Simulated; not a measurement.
Band-structure calculation of KClO4

System: KClO4 (F-43m, 6 atoms in the cell).
Method: DFT PBEsol, scalar-relativistic, plane waves, PAW, no spin polarisation.

The structure derives from an entry of the Crystallography Open Database. Figures and captions count atoms from 1; the log counts them from 0 in places.

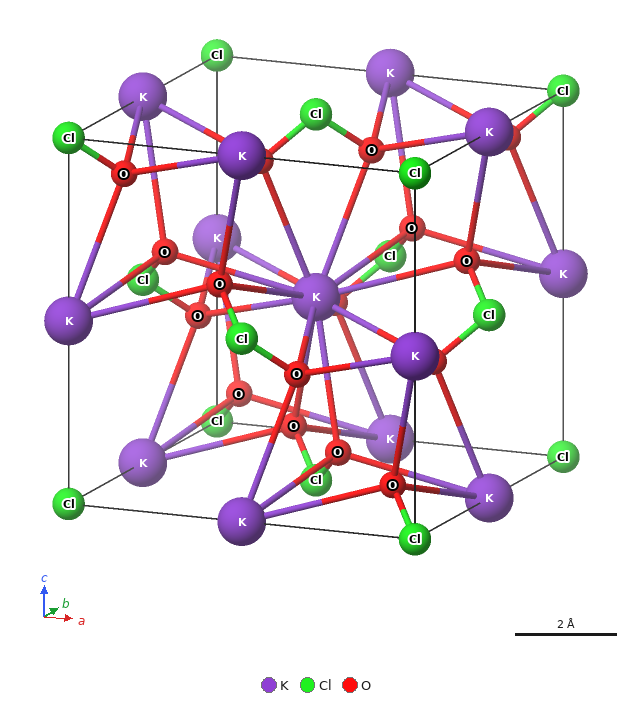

The structure as given in the input (ball-and-stick view of the cell 4 times as large as that of the calculation, set on its symmetry axes, seen slightly off an axis). An atom can appear more than once, as a periodic image.

## Input file
```yaml
crystal:
  lattice:
    - [0.0, 3.7463319166, 3.7463319166]
    - [3.7463319166, 0.0, 3.7463319166]
    - [3.7463319166, 3.7463319166, 0.0]
  atoms:
    - { symbol: K, position: [0.5, 0.5, 0.5] }
    - { symbol: Cl, position: [0.0, 0.0, 0.0] }
    - { symbol: O, position: [0.1123511944, 0.1123511944, 0.1123511944] }
    - { symbol: O, position: [0.6629464168, 0.1123511944, 0.1123511944] }
    - { symbol: O, position: [0.1123511944, 0.1123511944, 0.6629464168] }
    - { symbol: O, position: [0.1123511944, 0.6629464168, 0.1123511944] }
basis:
  ecutwfc: 420
kpoints:
  mp_grid: { grid: [6, 6, 6] }
  band_path:
    path:
      - [[0.0, 0.0, 0.0], [-0.5, -0.5, 0.0], [-0.375, -0.375, 0.25]]
      - [[-0.375, 0.0, 0.375], [0.0, 0.0, 0.0], [0.0, 0.0, 0.5], [-0.5, -0.25, 0.25], [-0.5, -0.5, 0.0]]
    npoints: 14
hamiltonian:
  xc: pbesol
scf:
  occupations: { method: gaussian, width: 0.02 }
  n_extra_bands: 15
output:
  forces: true
  stress: true
  eigenvalues: true
  populations: true
  dos: { projected: true, de: 0.02, nscf_kmesh: { grid: [9, 9, 9] } }
  bader: true
  write_density: true
  write_potential: true
  elf: true
  volumetric_format: npy
```

Hardware: 1 thread of Arm Neoverse V2, 112 GiB of memory available, shared host.

Command:
```bash
dft run input.yaml --threads 1 --pin off --max-ram 2560MiB --backend cpu --events-out ev --progress --plain --runs-dir out
```

## The program's output
```
scf.n_extra_bands = 15 over 20 filled bands (N_el = 40.0): the run solves 35 bands
Engine: dft, aarch64-unknown-linux-gnu
Pseudopotentials: kind: paw
Pseudopotential: K, paw, valence charge 9, recommended cutoff 420 eV (normal), K.paw
Pseudopotential: Cl, paw, valence charge 7, recommended cutoff 420 eV (normal), Cl.paw
Pseudopotential: O, paw, valence charge 6, recommended cutoff 420 eV (normal), O.paw
Functional definition: PBEsol
  exchange = pbesol_x
  correlation = pbesol_c
Crystal: 6 atoms, lattice volume = 105.160 Å³
Basis set: ecut = 420 eV, 2085 PW (Γ), exchange–correlation on 72×72×72 points (8 copies of the dense FFT grid, shifted against one another)
Bands: 35, of which v1, the nominal top of the filled ones, is band 20 counted from 1 (19 counted from 0)
Symmetry: 24 space group operations
Space group: F-43m (ITA 216), of the structure as read, at distance tolerance 4.7e-5 Å
k-points: 16 of 216 (time reversal used)
Non-local potential: K, projectors of the file, l = 0: 3, l = 1: 2, l = 2: 2
Non-local potential: Cl, projectors of the file, l = 0: 2, l = 1: 2, l = 2: 2
Non-local potential: O, projectors of the file, l = 0: 2, l = 1: 2, l = 2: 1
PAW form: soft (Blöchl's): semilocal exchange-correlation on the pseudo side does not see the compensation charge
PAW frozen core: K, regenerated for the run's functional, and the local potential with it (the file was generated under x = pbe(κ = 0.804, μ = 0.2195149727645171), c = pbe(β = 0.06672455060314922))
PAW frozen core: Cl, regenerated for the run's functional, and the local potential with it (the file was generated under x = pbe(κ = 0.804, μ = 0.2195149727645171), c = pbe(β = 0.06672455060314922))
PAW frozen core: O, regenerated for the run's functional, and the local potential with it (the file was generated under x = pbe(κ = 0.804, μ = 0.2195149727645171), c = pbe(β = 0.06672455060314922))
PAW one-centre angular grid: K, 110 points (default); XC on 64 Gauss nodes
PAW one-centre angular grid: Cl, 110 points (default); XC on 64 Gauss nodes
PAW one-centre angular grid: O, 110 points (default); XC on 64 Gauss nodes
Initial density: superposition of atomic densities (neutral atoms: chi_scale 0, normalization atom), corrected by the library's trained network
Initial wavefunctions: pseudopotential atomic-orbital guess
Functional: x = pbesol(κ = 0.804, μ = 0.12345679012345678), c = pbesol(β = 0.046)
SCF iter   1: F=—  HF=-4814.179312 eV  |F-HF|=—  |Δ(HF+E_count)|=         —  Δρ=8.55e-3  dr2=5.00e-2  ethr=1.77e-3  ⟨swp⟩=6.0  Hψ=2949  notcnv=0  defer=22
preconditioner: auto → none  [insulator: Δε(μ)=5.182 eV  Ē_g=17.746 eV  σ=0.020 eV  W_gap=1.00  n_scr=14 (ndim 8)  ℏωp=21.7 eV  f_vac=0.199  D(μ)=0.00/eV (n_scr^D=0)  ε∞_Penn≈2.5]
SCF iter   2: F=—  HF=-4814.174262 eV  |F-HF|=—  |Δ(HF+E_count)|=   5.05e-3  Δρ=2.80e-3  dr2=8.63e-3  ethr=1.25e-4  ⟨swp⟩=2.2  Hψ=1065  notcnv=0  defer=156
SCF iter   3: F=—  HF=-4814.173379 eV  |F-HF|=—  |Δ(HF+E_count)|=   8.84e-4  Δρ=9.46e-4  dr2=7.82e-4  ethr=2.16e-5  ⟨swp⟩=2.0  Hψ=754  notcnv=0  defer=156
SCF iter   4: F=—  HF=-4814.174145 eV  |F-HF|=—  |Δ(HF+E_count)|=   7.67e-4  Δρ=3.41e-4  dr2=8.45e-5  ethr=1.96e-6  ⟨swp⟩=2.2  Hψ=670  notcnv=0  defer=156
SCF iter   5: F=—  HF=-4814.174361 eV  |F-HF|=—  |Δ(HF+E_count)|=   2.15e-4  Δρ=5.53e-5  dr2=2.02e-6  ethr=2.11e-7  ⟨swp⟩=2.0  Hψ=658  notcnv=0  defer=156
SCF iter   6: F=—  HF=-4814.174368 eV  |F-HF|=—  |Δ(HF+E_count)|=   6.94e-6  Δρ=1.45e-5  dr2=1.03e-7  ethr=5.06e-9  ⟨swp⟩=2.0  Hψ=600  notcnv=0  defer=156
SCF iter   7: F=-4814.174368 eV  HF=-4814.174368 eV  |F-HF|=1.83e-9  |Δ(HF+E_count)|=   2.57e-7  Δρ=1.20e-6  dr2=6.73e-10  ethr=2.50e-10  ⟨swp⟩=14.9  Hψ=4315  notcnv=0
SCF 1 converged in 7 iterations: F = -4814.174368 eV  dr2 = 6.73e-10
  greatest PAW one-centre occupation: 0.986 electrons in one spin orbital (limit 2), on the K atom at site 0 (counted from 0), in its partial waves of l = 0
NSCF: frozen V_eff on 86 k-points
NSCF: frozen V_eff on 35 k-points
WARN: The input density's exchange-correlation potential varies sharply where the density is thin. Do not read a vacuum level from v_tot or v_xc, or from such a field of the output density. On a cell that repeats whose density bears no net charge and no dipole along the vacuum's axis use v_es (v_loc + v_h of the components); under efield.dipole_correction with no amplitude use v_es + v_field, which holds any external_charges[].barrier, or the levels of the report's work_function block, which leave it out; under a non-zero efield.amplitude the vacuum is tilted and has no level; on a cell that repeats and bears such a dipole with no correction it is tilted too, and efield.dipole_correction with no amplitude gives each side of its ramp a level where efield: is served; in a cell that repeats whose density bears a net charge (total_charge, or a fill off its count) it is curved and has none; of a slab under crystal.periodic whose density bears no net charge use v_es, which has a level on each side, short of where the two are joined; of another it falls or rises all the way out and has none; of a slab beside external_charges read slab_vacuum_level instead, which it has where they leave it neutral. The grid or the basis barely resolves most such structure, and the values can differ between equally converged runs; as a rule a tighter scf.convergence.dr2_threshold does not remove it. Where the density itself ripples (under the LDA too) a higher basis.ecutwfc lessens it. The files hold the spikes' plane waves up to the density's cutoff. Files: v_tot and the like, and their columns of v_z.tsv (output.write_potential); v_xc and the like, and their columns of v_comp_z.tsv (output.write_potential_components); where files of the output density stand in their place, no point of their own thin density is over the threshold below, and this is of outcome.potential() and, of a run that writes arrays (npy), the arrays of these names. Measured: with its Gaussian average of σ = 0.25 Å subtracted twice, the exchange-correlation potential is over 0.1 eV at 1 of the grid points where the equally averaged density (valence and model cores) is under 1e-3 e/Å³, and 2.24 eV at the most among them, at an averaged density of 9.7e-4 e/Å³. See output.write_potential in the manual, Limitations
SCF converged after 7 iterations
Free energy (F): -4814.174368 eV
Harris-Foulkes:  -4814.174368 eV  (|F-HF|=1.83e-9)
Internal energy: -4814.174368 eV  (E = F + TS)
E sigma→0 (E₀):  -4814.174368 eV
Fermi energy:    3.962586 eV
--- Per-component energies (eV) ---
  E_band       = -327.684925
  E_kinetic    = 1126.954075
  E_local      = -3141.989480  (includes V_loc(G=0)·N_el)
  E_nonlocal   = 237.296274
  E_hartree    = 1140.476296
  E_xc         = -530.277458
  E_vxc        = -658.227977  (∫ρ·V_xc dr)
  E_paw        = -2014.708043  (= ΣΔE_a)
  E_vpaw       = -172.680303  (= ΣTr[D̂ρ^β])
  E_aug_tail   = 0.009717  (compensation charges beyond the density's cutoff)
  E_ewald      = -1632.263218
  E_core_change = 0.327469  (= ΣΔE_core)
  E_smearing   = -0.000000  (= −TS)
  E_closure    = -0.000000  (closes the sum)
  Σ components = -4814.174368   (vs F -4814.174368, Δ=0.00e0)
--- Forces (eV/Å), atoms counted from 1 ---
  atom   1  K     -0.00000000     0.00000000    -0.00000000
  atom   2  Cl     0.00000000    -0.00000000    -0.00000000
  atom   3  O     -0.00031570    -0.00031570    -0.00031570
  atom   4  O     -0.00031570     0.00031570     0.00031570
  atom   5  O      0.00031570     0.00031570    -0.00031570
  atom   6  O      0.00031570    -0.00031570     0.00031570
  max |Σ_I F_I| component: 1.57e-16 eV/Å
--- Stress (GPa, compression-positive) ---
        0.022084      -0.000000       0.000000
        0.000000       0.022084       0.000000
       -0.000000       0.000000       0.022084
  P = ⅓ Tr σ = 0.0221 GPa (0.221 kbar)
--- Band table (eV; the first three rows and the last of 16) ---
  k-point 0: bands = ["-26.1506", "-24.6540", "-18.2711", "-18.2711", "-18.2711", "-9.6857", "-9.6857", "-9.6857", "-8.6408", "-5.5655", "-5.5655", "-5.5655", "-1.8498", "-1.8498", "-0.9164", "-0.9164", "-0.9164", "1.2952", "1.2952", "1.2952", "6.6233", "8.1641", "8.5766", "8.5766", "8.5766", "10.9912", "10.9912", "10.9912", "11.9257", "11.9257", "14.5958", "14.5958", "14.5958", "15.3769", "16.6111"]
  k-point 1: bands = ["-26.1493", "-24.6525", "-18.2886", "-18.2722", "-18.2722", "-9.7119", "-9.6885", "-9.6885", "-8.5009", "-5.5991", "-5.5312", "-5.5312", "-1.8140", "-1.8140", "-1.1538", "-0.9496", "-0.9496", "1.1788", "1.1788", "1.2971", "6.9686", "8.1989", "8.7463", "8.7463", "8.8048", "10.7975", "11.0692", "11.0692", "11.8799", "11.8799", "13.7664", "14.4435", "14.4435", "15.6867", "16.6207"]
  k-point 2: bands = ["-26.1467", "-24.6495", "-18.3233", "-18.2745", "-18.2745", "-9.7516", "-9.6942", "-9.6942", "-8.2132", "-5.6796", "-5.4607", "-5.4607", "-1.7251", "-1.7251", "-1.6048", "-1.0379", "-1.0379", "0.9567", "0.9567", "1.3004", "7.7011", "8.3585", "9.0854", "9.0854", "9.2180", "10.4416", "11.2305", "11.2305", "11.8305", "11.8305", "12.7423", "14.0668", "14.0668", "15.1663", "16.6911"]
  k-point 15: bands = ["-26.1449", "-24.6433", "-18.3610", "-18.2831", "-18.2809", "-9.7089", "-9.6947", "-9.6879", "-7.9218", "-5.9924", "-5.3276", "-5.2936", "-1.9403", "-1.5751", "-1.5741", "-1.3556", "-1.1606", "0.8140", "0.9418", "0.9504", "8.8432", "9.0822", "9.1790", "9.4713", "9.4781", "10.1888", "10.8916", "11.6966", "11.7258", "11.9006", "12.3648", "12.8945", "13.3291", "15.9061", "16.2970"]
--- Löwdin populations: 6 sites ---
  site symbol       q [e]
     0      K      8.1857
     1     Cl      4.3691
     2      O      6.6737
     3      O      6.6737
     4      O      6.6737
     5      O      6.6737
  spilling = 0.018765 (of n_electrons = 40.000000)
--- Bader charges: 6 sites ---
  site symbol  charge [e]  shift [e]
     0      K      0.9181     0.0000
     1     Cl      2.8848     0.1617
     2      O     -0.9506     0.0405
     3      O     -0.9508     0.0404
     4      O     -0.9508     0.0404
     5      O     -0.9508     0.0404
  estimated error of the sums over rays = 2.7e-4 e
```

## File bader_charges.tsv
```
# site	symbol	x_ang	y_ang	z_ang	partial_charge_e	electrons	volume_ang3	relative_density_drop	shared_charge_e	partial_wave_shift_e
# quadrature_error_electrons = 2.7e-4
0	K	3.7463	3.7463	3.7463	0.91809	18.08191	21.98	-	0.91809	0.00000
1	Cl	0.0000	0.0000	0.0000	2.88481	14.11519	6.29	-	2.88481	0.16174
2	O	0.8418	0.8418	0.8418	-0.95063	8.95063	16.85	-	-0.95063	0.04045
3	O	0.8418	2.9045	2.9045	-0.95075	8.95075	16.85	-	-0.95075	0.04043
4	O	2.9045	2.9045	0.8418	-0.95075	8.95075	16.85	-	-0.95075	0.04043
5	O	2.9045	0.8418	2.9045	-0.95075	8.95075	16.85	-	-0.95075	0.04043
```

## File populations.tsv
```
# site	symbol	l	j	q
# orbitals = lowdin
# n_electrons = 40.000000
# spilling = 0.018765
0	K	0_3S	-	1.998545
0	K	0_4S	-	0.193175
0	K	1_3P	-	5.994023
1	Cl	0_3S	-	1.252316
1	Cl	1_3P	-	3.116755
2	O	0_2S	-	1.828881
2	O	1_2P	-	4.844769
3	O	0_2S	-	1.828881
3	O	1_2P	-	4.844769
4	O	0_2S	-	1.828881
4	O	1_2P	-	4.844769
5	O	0_2S	-	1.828881
5	O	1_2P	-	4.844769
```

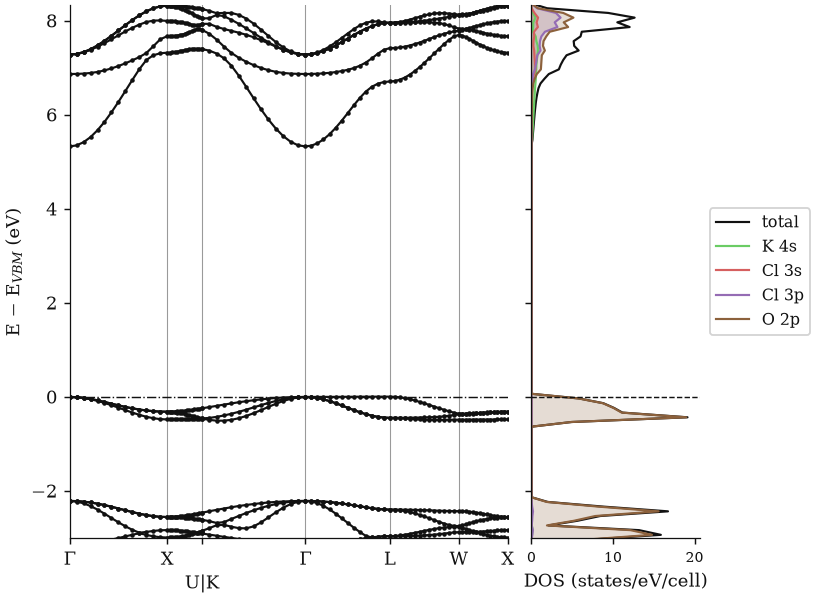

Band structure along Γ–X–U|K–Γ–L–W–X and density of states (projected on Löwdin-orthogonalised atomic shells), with energies from the valence-band top. There is a gap of 5.32 eV on this path, direct, at Γ.

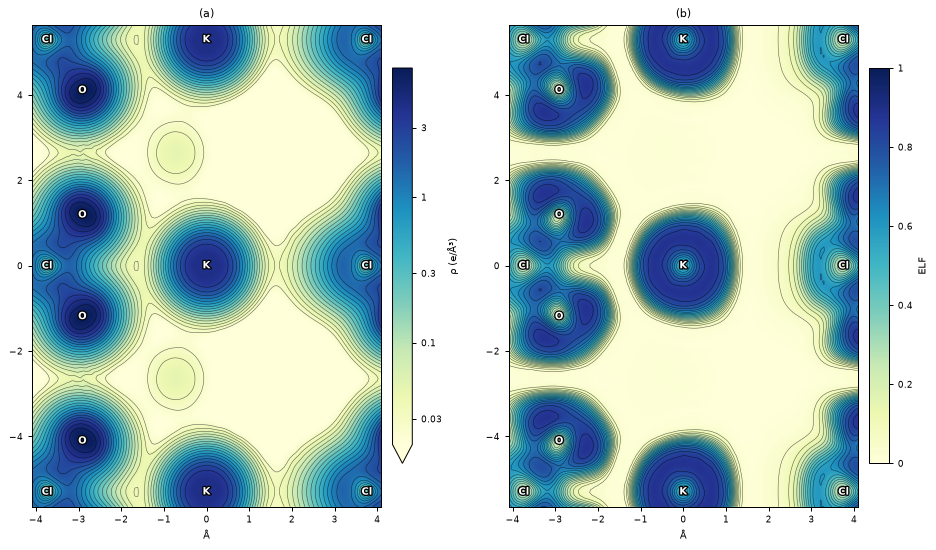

(a) valence pseudo-density; (b) ELF on the (011) plane of the conventional cell. Atoms in the plane: K, Cl and O. Cl–O (1.46 Å): ρ at the midpoint is about 2.6 e/Å³; the ELF peaks at about 0.80 between the atoms, which marks a shared electron pair. K–O (3.14 Å): ρ at the midpoint is about 0.04 e/Å³; the ELF is about 0 at the midpoint, which marks a closed-shell, largely ionic contact. The density dies away to nearly zero in the voids. The strong features right at K lie inside the PAW spheres (semicore, d or f shells) and say nothing about bonding. In a PAW calculation such maps are meaningful between the atoms, not at the nuclei.

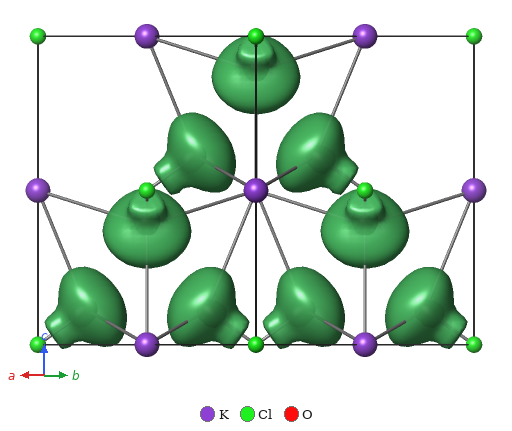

Isosurface of the electron localisation function at 0.65 (green), seen along [110]. Core shells and regions of very low density are left out. Sticks mark near contacts. The outline is the cell set on symmetry axes.

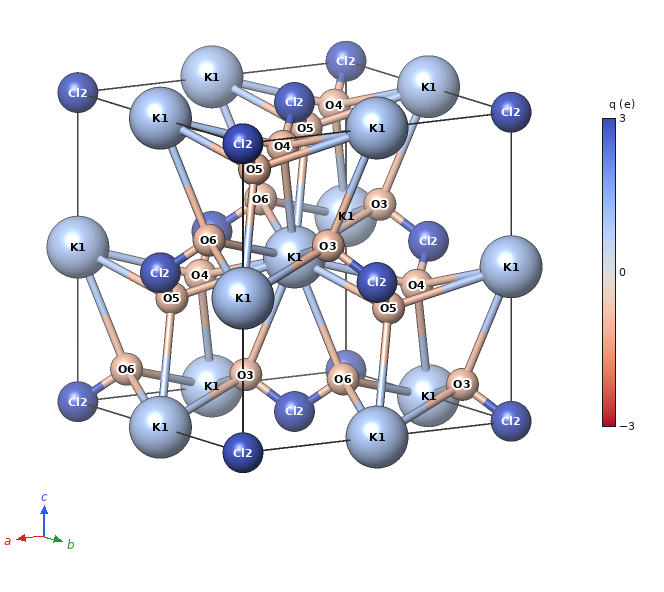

Bader charges, as the colour of each atom (ball-and-stick view of the cell 4 times as large as that of the calculation, set on its symmetry axes, seen at an oblique angle; atoms are numbered from 1 in the order of the input). By element: K +0.92, Cl +2.88 and O −0.95 e.

## Summary

| quantity | value |
| --- | --- |
| outcome | converged |
| space group (tolerance 0.01 Å) | F-43m (216) |
| electrons treated | 40 |
| free energy | −4814.1744 eV |
| Fermi energy | 3.963 eV |
| gap on the k-point mesh | 5.32 eV |
| gap on the band path | 5.32 eV |
| pressure | 0.02 GPa |
| largest force (length of the vector) | 0.001 eV/Å |
| wall time | 66 s |
| peak memory | 0.42 GiB |

## Remarks

Warnings of the run: the exchange-correlation potential is rough where the density is thin.
